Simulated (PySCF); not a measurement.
**C3H10O2SSi: NMR shielding calculation**

The run: NMR shielding calculation of C3H10O2SSi, SMILES CO[SiH](OC)SC. Method and program: GIAO revPBE/3-21G NMR shielding, non-relativistic, gas phase (PySCF 2.14.0).

Some settings of this run were made unusual or wrong on purpose. The geometry comes from this level: GFN2-xTB. Figures and captions count atoms from 1; the log counts them from 0 in places.

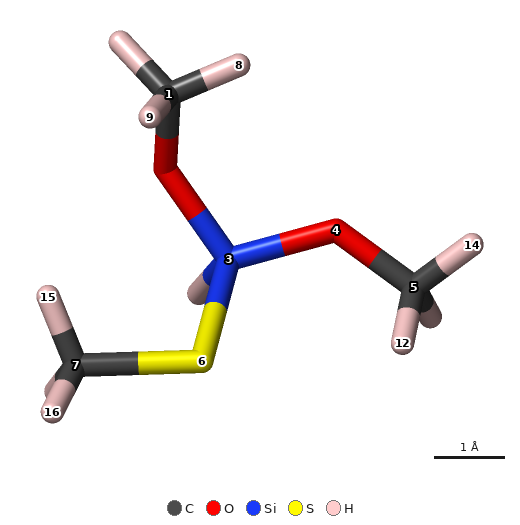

Figure 1. The structure as given in the input (stick view, seen at a tilt; atoms are numbered from 1 in the order of the input).

## Outcome

- outcome: converged
- total energy: −953.238405 hartree
- HOMO: −5.47 eV
- LUMO: 0.24 eV
- dipole moment: 0.61 D
- isotropic shielding, C: 156.4 to 194.1 ppm
- isotropic shielding, O: 318.5 to 327.3 ppm
- isotropic shielding, Si: 455.8 ppm
- isotropic shielding, S: 735.8 ppm
- isotropic shielding, H: 27.4 to 31.4 ppm
- hardware: 1 CPU thread, shared host
- wall time: 6.9 s
- peak memory: 0.47 GiB

## Diagnosis

Some settings of this run were drawn to be unusual or wrong; see grid = 0. It converged; results that depend on the unusual settings are not reference values.

## Input file
```
{"job": {"kind": "nmr", "xc": "revPBE", "basis": "3-21G", "pop": true, "grid": 0, "scf": {"max_cycle": 87}}, "charge": 0, "multiplicity": 1}
C     -0.444133     2.382596     0.439064
O     -0.430554     1.307248    -0.461401
Si     0.273544    -0.138174    -0.367693
O      1.786327     0.038005     0.165815
C      2.703552    -0.951252     0.541481
S     -0.740060    -1.490775     0.963838
C     -2.447112    -1.264200     0.373769
H      0.571192     2.643787     0.738931
H     -1.025217     2.133895     1.330440
H     -0.904575     3.230379    -0.069373
H      0.128210    -0.588749    -1.738430
H      2.225580    -1.706420     1.167807
H      3.117553    -1.434266    -0.345828
H      3.505440    -0.466226     1.098389
H     -2.714914    -0.214499     0.430275
H     -3.087398    -1.852496     1.021746
H     -2.524432    -1.616823    -0.649280
```

The first line tells a small driver script what to run in PySCF; the rest is the geometry in Å.

Command:
```bash
OMP_NUM_THREADS=1 python <driver script> task.json out
```

## The program's output
```
final grid: 14880 points
cycle   1  E = -953.0668100652  dE =  2.584e-01  |g| = 9.300e-01  |ddm| = 3.833e+00
cycle   2  E = -952.5201570491  dE =  5.467e-01  |g| = 1.892e+00  |ddm| = 3.588e+00
cycle   3  E = -953.2257336091  dE = -7.056e-01  |g| = 2.025e-01  |ddm| = 2.818e+00
cycle   4  E = -953.2363955099  dE = -1.066e-02  |g| = 7.917e-02  |ddm| = 4.214e-01
cycle   5  E = -953.2383318368  dE = -1.936e-03  |g| = 1.700e-02  |ddm| = 1.335e-01
cycle   6  E = -953.2383835527  dE = -5.172e-05  |g| = 1.050e-02  |ddm| = 3.013e-02
cycle   7  E = -953.2384043961  dE = -2.084e-05  |g| = 1.131e-03  |ddm| = 1.175e-02
cycle   8  E = -953.2384047986  dE = -4.026e-07  |g| = 2.362e-04  |ddm| = 2.456e-03
cycle   9  E = -953.2384048107  dE = -1.209e-08  |g| = 8.520e-05  |ddm| = 2.916e-04
cycle  10  E = -953.2384048127  dE = -1.944e-09  |g| = 2.033e-05  |ddm| = 1.396e-04
cycle  11  E = -953.2384048128  dE = -8.777e-11  |g| = 1.055e-05  |ddm| = 4.022e-05
converged SCF energy = -953.2384048128

GIAO shielding tensors (ppm)
atom      isotropic    diamagn.    paramagn.     s11        s22        s33       span
  0 C      157.656     243.236     -85.580    134.234    138.257    200.478     66.243
  1 O      318.523     397.743     -79.220    261.504    329.798    364.269    102.765
  2 Si     455.803     875.027    -419.225    423.142    468.146    476.121     52.980
  3 O      327.253     399.987     -72.733    263.607    343.118    375.035    111.428
  4 C      156.380     242.560     -86.180    133.497    135.561    200.082     66.585
  5 S      735.768    1051.854    -316.086    673.171    715.019    819.116    145.945
  6 C      194.127     255.198     -61.071    184.409    188.627    209.344     24.935
  7 H       28.828      28.896      -0.068     23.209     27.552     35.722     12.513
  8 H       29.026      29.072      -0.046     23.867     27.687     35.523     11.656
  9 H       28.812      28.629       0.183     24.032     26.533     35.870     11.838
 10 H       27.446      31.257      -3.811     22.993     23.999     35.347     12.354
 11 H       29.238      28.753       0.485     23.203     29.217     35.295     12.092
 12 H       29.065      28.399       0.667     24.412     26.535     36.249     11.836
 13 H       28.814      28.399       0.415     24.039     26.559     35.843     11.804
 14 H       31.370      30.911       0.459     24.566     31.116     38.428     13.863
 15 H       31.299      32.167      -0.868     25.822     28.144     39.932     14.110
 16 H       31.419      31.329       0.090     25.776     29.157     39.325     13.549
```

Hardware used: one thread of Arm Neoverse V2. The machine was shared with other jobs.
